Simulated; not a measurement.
```xyz
8

Na   -1.8000    1.1021   -1.2534
C     0.0472    1.5840    0.1396
N     0.6833    0.5467    0.5397
Si    0.2650   -1.0614    0.1250
H     0.4893    2.5283    0.5278
H    -0.9689   -1.0830   -0.7855
H     1.3572   -1.7440   -0.6174
H    -0.0730   -1.8726    1.3241
```

Geometry: PBE0-D4/def2-TZVP.

Theory: RKS PBE0-D4/def2-TZVPP.

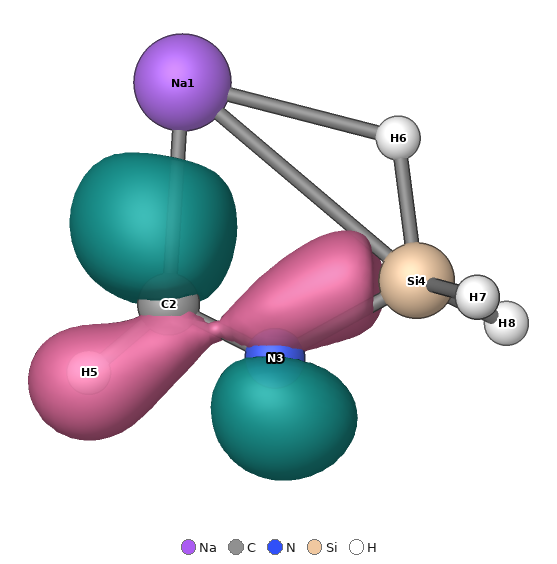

CH$_{4}$NNaSi. One frontier orbital at ±0.15 Å⁻³ᐟ² (teal and pink are the two phases), seen across its widest extent.

Q: Which orbital is it: HOMO or LUMO?

A: The HOMO, at −4.32 eV. It lies mainly on C2 (about 35 %), N3 (about 30 %), Na1 (about 15 %), H5 (about 10 %) and Si4 (about 10 %).

The PBE0-D4/def2-TZVPP run behind this (8 atoms in its input) took 1.8 s of wall time on 2 threads of Intel Xeon 6975P-C. The host was shared, so the time is rough. The program was a development build.
